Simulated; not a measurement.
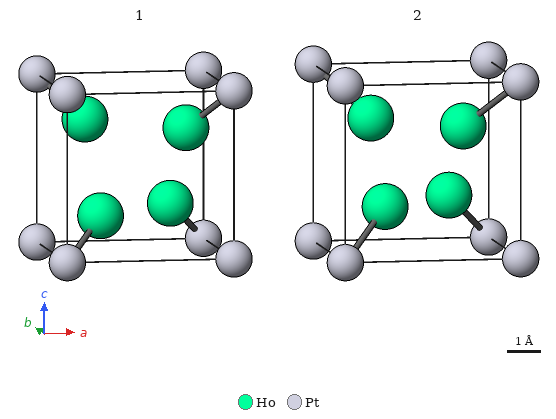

Two geometries of solid Ho4Pt (a generated structure, set up in P-43m) (coarse preliminary run), drawn at one scale. One is the start of a relaxation, the other its converged end. Style: ball-and-stick. Shown: the cell of the calculation, slightly off an axis.

All numbers below come from DFT PBE, scalar-relativistic, plane waves, PAW; 4f electrons in the core of a trivalent norm-conserving potential. (plane-wave cutoff 690 eV; k-point mesh 4 × 4 × 4; occupations gaussian; smearing width 0.1 eV; no spin polarisation; cell and atoms relaxed; force threshold 0.04 eV/Å; at most 70 steps)

> Which one is relaxed?

Structure 2 is the relaxed one. The largest moves relative to the cell, 0.32 Å, are those of Ho atoms. Pt stays in place. The volume changes by +16.5 %, with a = b = c 5.206 → 5.477 Å (+5.2 %). Some distances before and after: Ho–Ho 3.590 → 4.295 Å, Ho–Pt 2.198 → 2.630 Å, Ho–Ho 3.773 → 3.451 Å. The space group stays P-43m (No. 215). The energy falls by 6.681 eV per cell of the calculation in 4 accepted moves (6 points after the start). The largest force component goes from 5.7 to 0.012 eV/Å. Pressure: 31.66 GPa at the start and 0.00 GPa at the end. The line search rejected the trial step at point 3 of the run, counted from 0. At 1 point the geometry stayed and the basis and grid were re-selected for the new cell (energy shift of 5.7 meV per cell of the calculation at most each time).

The PBE cell relaxation behind this (5 atoms in its input) took 2.1 min (wall time) on one thread of Arm Neoverse N1, with a peak memory of 0.44 GiB. Launch command: `dft run input.yaml --threads 1 --pin off --max-ram 2560MiB --backend cpu --events-out ev --progress --plain --runs-dir out`. The host was shared, so the time is rough. The program was a development build.
